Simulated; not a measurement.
# STM images of Ni(211)

Constant-current images of Ni(211), simulated with LDA, 24 × 10 k-points in the plane, at a sample bias of −1.5 V and +1.5 V. Heights count from the topmost atom.

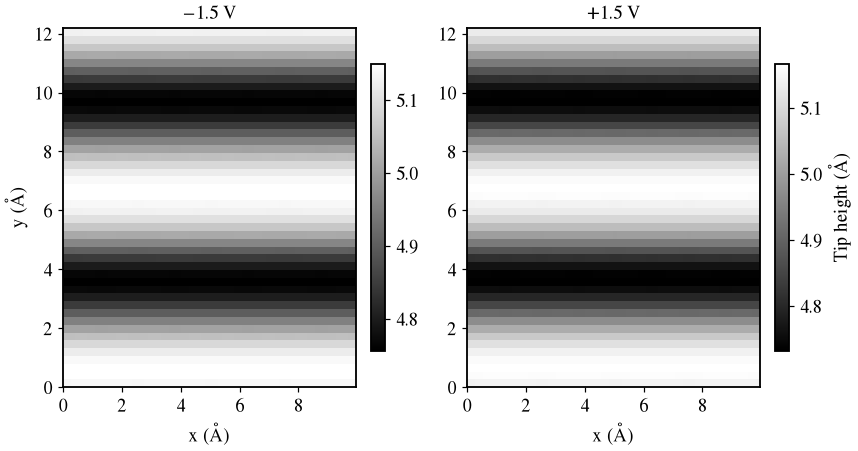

At −1.5 V, where electrons tunnel out of filled states of the sample, the tip stands highest along rows of Ni atoms, the edges of this face's steps, and its height varies by 0.39 Å. At +1.5 V, where electrons tunnel into empty states of the sample, the tip stands highest along rows of Ni atoms, the edges of this face's steps, and its height varies by 0.43 Å. Both polarities show the maximum at the same kind of site. The images rest on the density of states at the tip's centre (Tersoff–Hamann), without a real tip's shape or forces.

Cost of the run (SCF and DOS, LDA, spin-polarised, Ni, 13 atoms, k-mesh 24×10×1, cutoff 420 eV): 17 min of wall time on 4 threads of Arm Neoverse V2, shared host.
